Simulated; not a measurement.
**Lattice dynamics of AgBr (model cell, started as NiAs type)**

How does AgBr (model cell, started as NiAs type) vibrate, and is this structure a minimum?

Program: an electronic-structure code. Level of theory: DFT PBE, scalar-relativistic, plane waves, PAW; PAW set soft_1. Results are calculated unless marked as measured.

The structure was built from a prototype and need not be the compound's stable phase.

### 1. Set-up

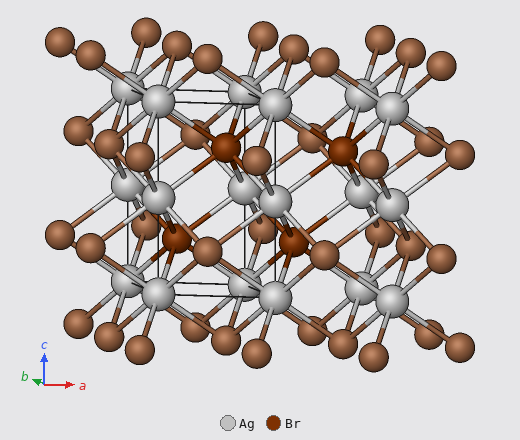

Start, viewed slightly off an axis; silver light grey, bromine brown. 2×1×1 cells are drawn. Some periodic images of atoms are drawn too.

As a file:

```cif
data_structure
_symmetry_space_group_name_H-M 'P6_3/mmc'
_symmetry_Int_Tables_number 194
_cell_length_a 4.2663
_cell_length_b 4.2663
_cell_length_c 6.8260
_cell_angle_alpha 90.000
_cell_angle_beta 90.000
_cell_angle_gamma 120.000
_cell_volume 107.60
loop_
_atom_site_label
_atom_site_type_symbol
_atom_site_symmetry_multiplicity
_atom_site_Wyckoff_symbol
_atom_site_fract_x
_atom_site_fract_y
_atom_site_fract_z
_atom_site_occupancy
Ag1 Ag 2 a 0.00000 0.00000 0.00000 1
Br1 Br 2 c 0.33333 0.66667 0.25000 1
```

### 2. Bringing the structure to rest

The cell and atoms are relaxed, since residual forces and stress would shift the frequencies.

The input, input.yaml:

```yaml
crystal:
  lattice:
    - [4.26626, 0.0, 0.0]
    - [-2.13313, 3.69469, 0.0]
    - [0.0, 0.0, 6.82601]
  atoms:
    - { symbol: Ag, position: [0.0, 0.0, 0.0] }
    - { symbol: Ag, position: [0.0, 0.0, 0.5] }
    - { symbol: Br, position: [0.333333, 0.666667, 0.25] }
    - { symbol: Br, position: [0.666667, 0.333333, 0.75] }
kpoints:
  mp_grid: { grid: [6, 6, 4] }
hamiltonian:
  xc: pbe
  pseudopotentials: { kind: paw, paw: { folder: soft_1 } }
scf:
  occupations: { method: gaussian, width: 0.02 }
output:
  forces: true
  stress: true
  eigenvalues: true
  write_density: true
  write_potential: true
  elf: true
  volumetric_format: npy
relax:
  adjacent_minimum: "off"
  f_tol: 0.005
  max_steps: 80
  cell: { stress_tol: 0.05 }
```

Run with:

```
> dft run input.yaml --threads 4 --pin off --max-ram 10240MiB --backend cpu --events-out ev --progress --plain --runs-dir out
```

Numbers of over 12 decimals in the logs are rounded to 6 here.

What it wrote:

```text
Warning: the atoms were moved onto the symmetric positions of the space group found under crystal.symmetry.tolerance 1.0e-5 (fractional; no operation is sought that the atoms, as they stand in a round, miss by more than twice it, and no atom is moved by as much as it), and the run uses the moved positions. Before a round's move an operation carried an atom to 4.27e-6 Å from where it should land, the largest such dist [...]
Engine: dft, aarch64-unknown-linux-gnu
Pseudopotentials: kind: paw
Pseudopotential: Ag, paw, valence charge 19, recommended cutoff 420 eV (normal), soft_1/Ag.paw
Pseudopotential: Br, paw, valence charge 7, recommended cutoff 420 eV (normal), soft_1/Br.paw
Functional definition: PBE
  parameter kappa = 0.804
  parameter beta = 0.066725
  exchange = pbe_x(kappa = kappa, mu = beta*pi^2/3)
  correlation = pbe_c(beta = beta)
Crystal: 4 atoms, lattice volume = 107.595 Å³
Basis set: ecut = 420 eV, 2069 PW (Γ), exchange–correlation on 60×60×96 points (8 copies of the dense FFT grid, shifted against one another)
Bands: 32, of which v1, the nominal top of the filled ones, is band 26 counted from 1 (25 counted from 0)
Symmetry: 24 space group operations
Space group: P63/mmc (ITA 194), of the structure as read, at distance tolerance 4.8e-5 Å
k-points: 21 of 144
Non-local potential: Ag, projectors of the file, l = 0: 3, l = 1: 2, l = 2: 2, l = 3: 1
Non-local potential: Br, projectors of the file, l = 0: 2, l = 1: 2, l = 2: 2
PAW form: soft (Blöchl's): semilocal exchange-correlation on the pseudo side does not see the compensation charge
PAW one-centre angular grid: Ag, 590 points (default); XC on 64 Gauss nodes
PAW one-centre angular grid: Br, 110 points (default); XC on 64 Gauss nodes
Initial density: superposition of atomic densities (chi_scale 0.1, normalization cell, long waves kept (reshape's long-wave potential 0.00 eV rms))
Initial wavefunctions: pseudopotential atomic-orbital guess
Functional: x = pbe(κ = 0.804, μ = 0.219515), c = pbe(β = 0.066725)
SCF iter   1: F=—  HF=-20749.631505 eV  |F-HF|=—  |Δ(HF+E_count)|=         —  Δρ=4.26e-2  dr2=2.58e0  ethr=3.10e-3  ⟨swp⟩=5.5  Hψ=2608  notcnv=0
preconditioner: auto → Resta (q_TF=auto, 2.417 Å⁻¹)  ε∞=5.7  [insulator: Δε(μ)=0.535 eV  Ē_g=9.899 eV  σ=0.020 eV  W_gap=1.00  n_scr=22 (ndim 8)  ℏωp=21.5 eV  f_vac=0.049  D(μ)=0.00/eV (n_scr^D=0)  ε∞_Penn≈5.7]
SCF iter   2: F=—  HF=-20748.853942 eV  |F-HF|=—  |Δ(HF+E_count)|=   7.78e-1  Δρ=1.12e-2  dr2=1.54e-1  ethr=3.10e-3  ⟨swp⟩=3.0  Hψ=1313  notcnv=0  defer=37
SCF iter   3: F=—  HF=-20748.821463 eV  |F-HF|=—  |Δ(HF+E_count)|=   3.25e-2  Δρ=4.87e-3  dr2=2.18e-2  ethr=2.96e-4  ⟨swp⟩=3.3  Hψ=1142  notcnv=0  defer=37
SCF iter   4: F=—  HF=-20748.820360 eV  |F-HF|=—  |Δ(HF+E_count)|=   1.10e-3  Δρ=1.24e-3  dr2=1.84e-3  ethr=4.19e-5  ⟨swp⟩=3.2  Hψ=1143  notcnv=0  defer=37
SCF iter   5: F=—  HF=-20748.820685 eV  |F-HF|=—  |Δ(HF+E_count)|=   3.26e-4  Δρ=3.29e-4  dr2=2.03e-4  ethr=3.54e-6  ⟨swp⟩=2.0  Hψ=1054  notcnv=0  defer=37
SCF iter   6: F=—  HF=-20748.820875 eV  |F-HF|=—  |Δ(HF+E_count)|=   1.90e-4  Δρ=5.42e-5  dr2=3.60e-6  ethr=3.90e-7  ⟨swp⟩=2.0  Hψ=1063  notcnv=0  defer=37
SCF iter   7: F=—  HF=-20748.820896 eV  |F-HF|=—  |Δ(HF+E_count)|=   2.07e-5  Δρ=1.78e-5  dr2=4.18e-7  ethr=6.93e-9  ⟨swp⟩=2.0  Hψ=1011  notcnv=0  defer=37
SCF iter   8: F=-20748.820897 eV  HF=-20748.820897 eV  |F-HF|=1.08e-8  |Δ(HF+E_count)|=   1.45e-6  Δρ=3.85e-6  dr2=1.74e-8  ethr=1.92e-10  ⟨swp⟩=14.1  Hψ=5208  notcnv=0
SCF 1 converged in 8 iterations: F = -20748.820897 eV  dr2 = 1.74e-8
  greatest PAW one-centre occupation: 1.001 electrons in one spin orbital (limit 2), on the Ag atom at site 1 (counted from 0), in its partial waves of l = 0
relax step   1: F+E_penalty+E_count = -20748.82089739 eV  Δ(F+E_penalty+E_count) = +0.000e0 eV  max|allowed force component| = 1.110e-16 eV/Å  Δτ_max = 0.0000 Å  P = -2.201 GPa  Ω = 107.595 Å³  (8 SCF iters, dr2 threshold 1.00e-7 eV, accepted)
Crystal: 4 atoms, lattice volume = 100.967 Å³
Basis set: ecut = 420 eV, 1925 PW (Γ), exchange–correlation on 60×60×96 points (8 copies of the dense FFT grid, shifted against one another)
Initial density: handed on by an earlier stage of this run
Initial wavefunctions: those handed on with the density
iter 1 solved again at ethr=9.07e-6 eV; its pass at ethr=3.10e-3 eV (dr2=4.71e-3 eV) is discarded
SCF iter   1: F=—  HF=-20748.878369 eV  |F-HF|=—  |Δ(HF+E_count)|=         —  Δρ=1.43e-3  dr2=4.34e-3  ethr=9.07e-6  ⟨swp⟩=2.5  Hψ=3702  notcnv=0
preconditioner: auto → Resta (q_TF=auto, 2.443 Å⁻¹)  ε∞=6.3  [insulator: Δε(μ)=0.623 eV  Ē_g=9.663 eV  σ=0.020 eV  W_gap=1.00  n_scr=22 (ndim 8)  ℏωp=22.2 eV  f_vac=0.054  D(μ)=0.00/eV (n_scr^D=0)  ε∞_Penn≈6.3]
SCF iter   2: F=—  HF=-20748.877277 eV  |F-HF|=—  |Δ(HF+E_count)|=   1.09e-3  Δρ=8.32e-4  dr2=1.24e-3  ethr=8.35e-6  ⟨swp⟩=1.0  Hψ=673  notcnv=0
SCF iter   3: F=—  HF=-20748.876862 eV  |F-HF|=—  |Δ(HF+E_count)|=   4.15e-4  Δρ=2.12e-4  dr2=1.05e-4  ethr=2.39e-6  ⟨swp⟩=2.4  Hψ=1042  notcnv=0
SCF iter   4: F=—  HF=-20748.876881 eV  |F-HF|=—  |Δ(HF+E_count)|=   1.87e-5  Δρ=1.46e-4  dr2=2.08e-5  ethr=2.01e-7  ⟨swp⟩=2.0  Hψ=1004  notcnv=0
SCF iter   5: F=—  HF=-20748.876886 eV  |F-HF|=—  |Δ(HF+E_count)|=   5.09e-6  Δρ=3.66e-5  dr2=1.89e-6  ethr=4.00e-8  ⟨swp⟩=2.0  Hψ=1175  notcnv=0
SCF iter   6: F=-20748.876889 eV  HF=-20748.876889 eV  |F-HF|=6.20e-8  |Δ(HF+E_count)|=   3.09e-6  Δρ=1.25e-5  dr2=1.63e-7  ethr=7.69e-10  ⟨swp⟩=10.9  Hψ=5160  notcnv=0
SCF 2 converged in 6 iterations: F = -20748.876889 eV  dr2 = 1.63e-7
relax step   2: F+E_penalty+E_count = -20748.87688895 eV  Δ(F+E_penalty+E_count) = -5.599e-2 eV  max|allowed force component| = 3.146e-16 eV/Å  Δτ_max = 0.0000 Å  P = -0.149 GPa  Ω = 100.967 Å³  energy of the carried Pulay correction = +1.598e-3 eV  (6 SCF iters, dr2 threshold 4.00e-7 eV, accepted)
Crystal: 4 atoms, lattice volume = 100.282 Å³
Basis set: ecut = 420 eV, 1923 PW (Γ), exchange–correlation on 60×60×96 points (8 copies of the dense FFT grid, shifted against one another)
iter 1 solved again at ethr=4.33e-7 eV; its pass at ethr=3.10e-3 eV (dr2=2.25e-4 eV) is discarded
SCF iter   1: F=—  HF=-20748.881710 eV  |F-HF|=—  |Δ(HF+E_count)|=         —  Δρ=5.21e-4  dr2=2.02e-4  ethr=4.33e-7  ⟨swp⟩=2.4  Hψ=3793  notcnv=0
preconditioner: auto → Resta (q_TF=auto, 2.445 Å⁻¹)  ε∞=6.3  [insulator: Δε(μ)=0.624 eV  Ē_g=9.689 eV  σ=0.020 eV  W_gap=1.00  n_scr=22 (ndim 8)  ℏωp=22.2 eV  f_vac=0.059  D(μ)=0.00/eV (n_scr^D=0)  ε∞_Penn≈6.3]
SCF iter   2: F=—  HF=-20748.881676 eV  |F-HF|=—  |Δ(HF+E_count)|=   3.41e-5  Δρ=2.65e-4  dr2=6.09e-5  ethr=3.88e-7  ⟨swp⟩=2.0  Hψ=1028  notcnv=0
SCF iter   3: F=—  HF=-20748.881664 eV  |F-HF|=—  |Δ(HF+E_count)|=   1.17e-5  Δρ=8.20e-5  dr2=6.46e-6  ethr=1.17e-7  ⟨swp⟩=2.4  Hψ=1073  notcnv=0
SCF iter   4: F=—  HF=-20748.881664 eV  |F-HF|=—  |Δ(HF+E_count)|=   5.63e-7  Δρ=2.39e-5  dr2=8.63e-7  ethr=1.24e-8  ⟨swp⟩=2.0  Hψ=1165  notcnv=0
SCF iter   5: F=-20748.881664 eV  HF=-20748.881664 eV  |F-HF|=7.19e-8  |Δ(HF+E_count)|=   5.11e-7  Δρ=4.94e-6  dr2=4.14e-8  ethr=7.69e-10  ⟨swp⟩=9.7  Hψ=4785  notcnv=0
SCF 3 converged in 5 iterations: F = -20748.881664 eV  dr2 = 4.14e-8
relax step   3: F+E_penalty+E_count = -20748.88166449 eV  Δ(F+E_penalty+E_count) = -4.776e-3 eV  max|allowed force component| = 1.434e-16 eV/Å  Δτ_max = 0.0000 Å  P = +0.098 GPa  Ω = 100.282 Å³  energy of the carried Pulay correction = +1.770e-3 eV  (5 SCF iters, dr2 threshold 4.00e-7 eV, accepted)
[...]
relax step   4: F+E_penalty+E_count = -20748.88594592 eV  Δ(F+E_penalty+E_count) = -4.281e-3 eV  max|allowed force component| = 1.434e-16 eV/Å  Δτ_max = 0.0000 Å  P = +0.042 GPa  Ω = 100.317 Å³  energy of the carried Pulay correction = +1.756e-3 eV  (5 SCF iters, dr2 threshold 1.92e-7 eV, accepted)
[...]
relax step   5: F+E_penalty+E_count = -20748.88668372 eV  Δ(F+E_penalty+E_count) = -7.378e-4 eV  max|allowed force component| = 1.480e-16 eV/Å  Δτ_max = 0.0000 Å  P = +0.008 GPa  Ω = 100.317 Å³  energy of the carried Pulay correction = +1.752e-3 eV  (5 SCF iters, dr2 threshold 3.27e-8 eV, accepted)
Basis set: ecut = 420 eV, 1959 PW (Γ), exchange–correlation on 60×60×90 points (8 copies of the dense FFT grid, shifted against one another)
Initial wavefunctions: pseudopotential atomic-orbital guess (no wavefunctions were taken with the density)
iter 1 solved again at ethr=5.24e-8 eV; its pass at ethr=3.10e-3 eV (dr2=2.72e-5 eV) is discarded
SCF iter   1: F=—  HF=-20748.885016 eV  |F-HF|=—  |Δ(HF+E_count)|=         —  Δρ=1.63e-4  dr2=3.40e-6  ethr=5.24e-8  ⟨swp⟩=4.0  Hψ=4783  notcnv=0
preconditioner: auto → Resta (q_TF=auto, 2.445 Å⁻¹)  ε∞=6.3  [insulator: Δε(μ)=0.608 eV  Ē_g=9.703 eV  σ=0.020 eV  W_gap=1.00  n_scr=22 (ndim 8)  ℏωp=22.2 eV  f_vac=0.061  D(μ)=0.00/eV (n_scr^D=0)  ε∞_Penn≈6.3]
SCF iter   2: F=—  HF=-20748.885024 eV  |F-HF|=—  |Δ(HF+E_count)|=   8.26e-6  Δρ=8.18e-5  dr2=1.14e-6  ethr=6.55e-9  ⟨swp⟩=2.0  Hψ=1191  notcnv=0
SCF iter   3: F=—  HF=-20748.885026 eV  |F-HF|=—  |Δ(HF+E_count)|=   2.28e-6  Δρ=2.49e-5  dr2=8.24e-8  ethr=2.19e-9  ⟨swp⟩=2.3  Hψ=1039  notcnv=0
SCF iter   4: F=—  HF=-20748.885026 eV  |F-HF|=—  |Δ(HF+E_count)|=   2.11e-7  Δρ=1.85e-6  dr2=1.78e-9  ethr=1.58e-10  ⟨swp⟩=2.0  Hψ=1124  notcnv=0
SCF iter   5: F=—  HF=-20748.885026 eV  |F-HF|=—  |Δ(HF+E_count)|=   2.01e-9  Δρ=2.41e-7  dr2=4.54e-11  ethr=3.43e-12  ⟨swp⟩=2.0  Hψ=1193  notcnv=0
SCF iter   6: F=-20748.885026 eV  HF=-20748.885026 eV  |F-HF|=7.28e-12  |Δ(HF+E_count)|=  9.46e-11  Δρ=5.77e-8  dr2=4.03e-12  ethr=1.00e-12  ⟨swp⟩=5.5  Hψ=2840  notcnv=0
SCF 6 converged in 6 iterations: F = -20748.885026 eV  dr2 = 4.03e-12
relax step   6: F+E_penalty+E_count = -20748.88502643 eV  Δ(F+E_penalty+E_count) = +1.657e-3 eV  max|allowed force component| = 1.480e-16 eV/Å  Δτ_max = 0.0000 Å  P = +0.005 GPa  Ω = 100.317 Å³  stress off target by 1.78e-2 GPa  SCF on the basis re-selected at this cell (its energy is not comparable with the rows above)  (6 SCF iters)
basis re-selected at this cell: Δ(F+E_penalty+E_count) = +1.657e-3 eV, ΔP = -0.004 GPa vs the last step (what re-selecting the basis moved, of the pressure what is left beyond the Pulay correction that the steps carried, after the strain that the cell walked since its last selection, with what the two solves' SCF thresholds leave and, on support functions, any second-order correction that the steps lacked; it is no measure of the basis error at this ecutwfc). The dense FFT grid was sized anew with the basis: this SCF ran on 30×30×45 points, the steps before it on 30×30×48, so part of this shift can come from that change (see relax.cell in the input reference). [rest of the remark cut]
SCF converged after 6 iterations
Free energy (F): -20748.885026 eV
Harris-Foulkes:  -20748.885026 eV  (|F-HF|=7.28e-12)
Internal energy: -20748.885026 eV  (E = F + TS)
E sigma→0 (E₀):  -20748.885026 eV
Fermi energy:    7.433057 eV
--- Per-component energies (eV) ---
  E_band       = -767.477830
  E_kinetic    = 1199.056335
  E_local      = -6745.464053  (includes V_loc(G=0)·N_el)
  E_nonlocal   = 171.060613
  E_hartree    = 3120.415621
  E_xc         = -707.630709
  E_vxc        = -614.616204  (∫ρ·V_xc dr)
  E_paw        = -12543.567831  (= ΣΔE_a)
  E_vpaw       = -1018.346481  (= ΣTr[D̂ρ^β])
  E_aug_tail   = 0.000743  (compensation charges beyond the density's cutoff)
  E_ewald      = -5242.755746
  E_smearing   = -0.000000  (= −TS)
  E_closure    = 0.000000  (closes the sum)
  Σ components = -20748.885026   (vs F -20748.885026, Δ=0.00e0)
--- Forces (eV/Å), atoms counted from 1 ---
  atom   1  Ag     0.00000000    -0.00000000     0.00000000
  atom   2  Ag     0.00000000    -0.00000000     0.00000000
  atom   3  Br     0.00000000     0.00000000     0.00000000
  atom   4  Br     0.00000000    -0.00000000    -0.00000000
  max |Σ_I F_I| component: 1.85e-17 eV/Å
--- Stress (GPa, compression-positive) ---
       -0.002139       0.000000       0.000000
       -0.000000      -0.002139       0.000000
        0.000000       0.000000       0.017794
  P = ⅓ Tr σ = 0.0045 GPa (0.045 kbar)
--- Band table (eV; the first three rows and the last of 21) ---
  k-point 0: bands = [... 22 lower, 5.7781, 5.8160, 7.1107, 7.1107, 7.7365, 10.7200, 14.0882, 14.0882, ... 2 higher]
  k-point 1: bands = [... 22 lower, 5.8760, 5.8760, 6.9582, 6.9582, 8.5958, 10.5978, 14.1416, 14.2230, ... 2 higher]
  k-point 2: bands = [... 22 lower, 6.5191, 6.5191, 6.5191, 6.5191, 9.8469, 9.8469, 14.7092, 14.7092, ... 2 higher]
  k-point 20: bands = [... 22 lower, 5.2317, 5.2317, 7.0513, 7.0513, 11.2574, 11.2574, 12.6638, 12.6638, ... 2 higher]
--- Relaxed structure (5 steps of the walk, 5 accepted, 1 SCFs on fresh bases) ---
  F+E_penalty+E_count = -20748.88502643 eV   max|allowed force component| = 1.480e-16 eV/Å   (the final SCF, on the basis selected at the relaxed cell)
  cell:  # Å, volume = 100.3170 Å³
    - [4.268984, 0.0, 0.0]
    - [-2.134492, 3.697049, 0.0]
    - [0.0, 0.0, 6.356162]
  atoms:
    - { symbol: Ag, position: [0, 0, 0] }
    - { symbol: Ag, position: [0, 0, 0.5] }
    - { symbol: Br, position: [0.333333, 0.666667, 0.25] }
    - { symbol: Br, position: [0.666667, 0.333333, 0.75] }
```

Wall time 5.7 s (4 threads of Arm Neoverse V2, shared host); peak memory 0.47 GiB; 21 s of CPU time.

Relaxation path:

```tsv
step	energy less that of the first step (eV)	largest force component (eV/Å)	pressure (GPa)	volume (Å³)
1	0.0000	0.0000	-2.20	107.60
2	-0.0560	0.0000	-0.15	100.97
3	-0.0608	0.0000	0.10	100.28
4	-0.0650	0.0000	0.04	100.32
5	-0.0658	0.0000	0.01	100.32
6*	-0.0641	0.0000	0.00	100.32
```

Relaxation steps marked * repeat the geometry before them on a plane-wave basis chosen anew for their cell, so energy and pressure can jump there.

The run keeps the 24 symmetry operations that it works with, so distortions that break them were not tested.

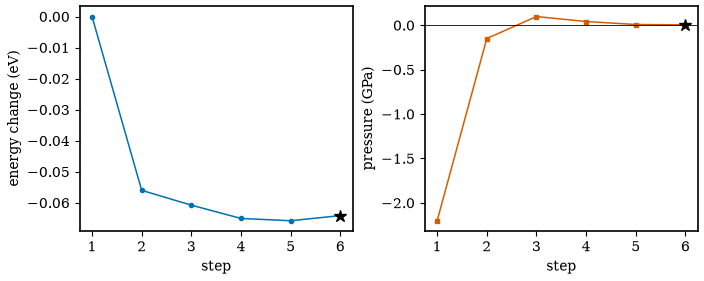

Energy and pressure along the relaxation. Stars mark steps on a basis chosen anew.

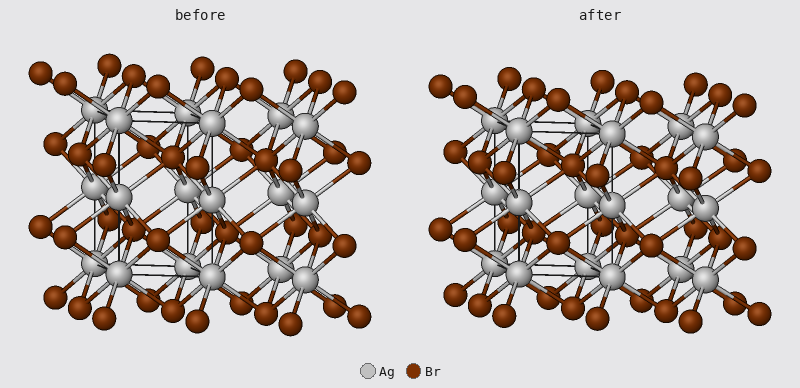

Before and after, at one scale.

```tsv
conventional cell, symmetrised	before	after	change
a (Å)	4.266	4.269	+0.1 %
b (Å)	4.266	4.269	+0.1 %
c (Å)	6.826	6.356	-6.9 %
volume (Å³/atom)	26.90	25.08	-6.8 %
```

This step gave:

```yaml
pressure: 0.004505 GPa
gap_on_the_k_mesh: 0.6077 eV
volume_per_atom: 25.08 Å³
direct_gap_on_mesh: 0.6259 eV
```

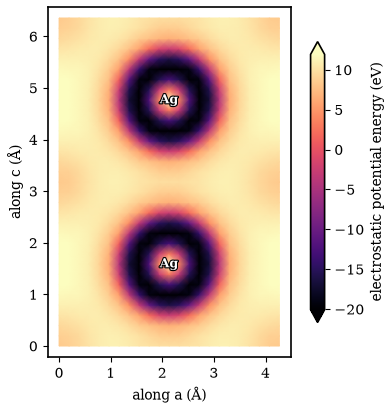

Electrostatic potential energy in the ac plane at fractional y = 1.000, with atoms of Ag within 0.2 Å of it. With pseudopotentials it is smooth inside the atoms' cores, unlike the true potential. The map starts off the cell's origin, so that atoms lie inside it.

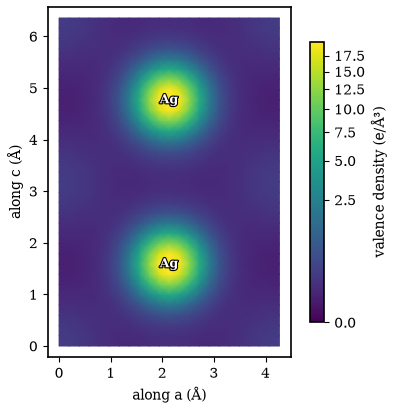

Valence density in the ac plane at fractional y = 1.000, with atoms of Ag within 0.2 Å of it. It is the smooth field of the valence electrons, not physical close to the nuclei. The map starts off the cell's origin, so that atoms lie inside it. The colour scale is stretched toward low values.

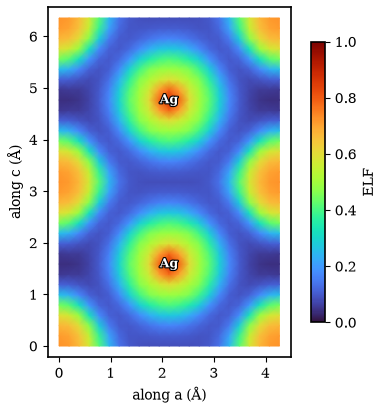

ELF in the ac plane at fractional y = 1.000, with atoms of Ag within 0.2 Å of it. It is the smooth field of the valence electrons, not physical close to the nuclei. The map starts off the cell's origin, so that atoms lie inside it.

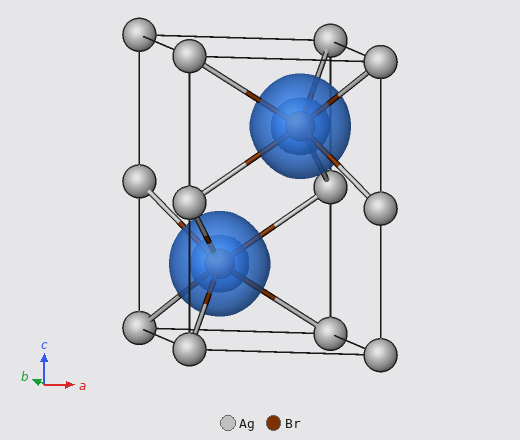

Surface of ELF = 0.8. Bonds to atoms that aren't drawn are left out.

In this step the volume went from 26.90 to 25.08 Å³/atom.

### 3. Relaxing to small forces for the phonons, k-mesh 6×6×4

Phonons need a cell at rest on their own settings, so the relaxation is repeated with tight tolerances on forces and stress on the k mesh and occupations of the first response run.

The input, input.yaml:

```yaml
crystal:
  lattice:
    - [4.268984003, 0.0, 0.0]
    - [-2.1344920015, 3.6970485949, 0.0]
    - [0.0, 0.0, 6.3561616376]
  atoms:
    - { symbol: Ag, position: [0.0, 0.0, 0.0] }
    - { symbol: Ag, position: [0.0, 0.0, 0.5] }
    - { symbol: Br, position: [0.3333333333, 0.6666666667, 0.25] }
    - { symbol: Br, position: [0.6666666667, 0.3333333333, 0.75] }
kpoints:
  mp_grid: { grid: [6, 6, 4] }
hamiltonian:
  xc: pbe
  pseudopotentials: { kind: paw, paw: { folder: soft_1 } }
scf:
  occupations: { method: fixed }
output:
  forces: true
  stress: true
  eigenvalues: true
relax:
  adjacent_minimum: "off"
  f_tol: 0.001
  max_steps: 60
  cell: { stress_tol: 0.01 }
```

What it wrote:

```text
[...]
Crystal: 4 atoms, lattice volume = 100.317 Å³
Basis set: ecut = 420 eV, 1959 PW (Γ), exchange–correlation on 60×60×90 points (8 copies of the dense FFT grid, shifted against one another)
Bands: 32, of which v1, the nominal top of the filled ones, is band 26 counted from 1 (25 counted from 0)
Symmetry: 24 space group operations
[...]
k-points: 21 of 144
[...]
--- Relaxed structure (3 steps of the walk, 3 accepted, 1 SCFs on fresh bases) ---
[...]
cell:  # Å, volume = 100.3380 Å³
    - [4.267253, 0, 0]
    - [-2.133627, 3.695550, 0]
    - [0, 0, 6.362652]
  atoms:
    - { symbol: Ag, position: [0, 0, 0] }
    - { symbol: Ag, position: [0, 0, 0.5] }
    - { symbol: Br, position: [0.333333, 0.666667, 0.25] }
    - { symbol: Br, position: [0.666667, 0.333333, 0.75] }
[key lines of the parts left out:]
SCF converged after 5 iterations
Free energy (F): -20748.885031 eV
Fermi energy:    7.126362 eV
P = ⅓ Tr σ = -0.0011 GPa (-0.011 kbar)
```

Elapsed: 3.4 s, on 4 threads; peak memory 0.46 GiB; 12 s of CPU time.

The steps of the relaxation:

```tsv
step	energy less that of the first step (eV)	largest force component (eV/Å)	pressure (GPa)	volume (Å³)
1	0.0000	0.0000	0.00	100.32
2	0.0000	0.0000	0.00	100.33
3	0.0000	0.0000	0.00	100.34
4*	0.0000	0.0000	0.00	100.34
```

Relaxation steps marked * repeat the geometry before them on a plane-wave basis chosen anew for their cell, so energy and pressure can jump there.

The run keeps the 24 symmetry operations that it works with, so distortions that break them were not tested.

```tsv
conventional cell, symmetrised	before	after	change
a (Å)	4.269	4.267	-0.0 %
b (Å)	4.269	4.267	-0.0 %
c (Å)	6.356	6.363	+0.1 %
volume (Å³/atom)	25.08	25.08	+0.0 %
```

This step gave:

```yaml
pressure: -0.001054 GPa
gap_on_the_k_mesh: 0.6084 eV
direct_gap_on_mesh: 0.6262 eV
```

The forces vanish by symmetry and the pressure is -0.001 GPa, within the tolerances set. The cell now holds 25.08 Å³/atom.

[end of part 1 of 3]

[Logs are printed without paths, hosts, clocks, repeated set-up lines and the standing remarks that a program may print on its own settings, such as how far it seeks lower states.]

[Hosts, paths, dates, database ids (printed as entryN), source tags and the programs' standing remarks are cut or masked in the printed files.]
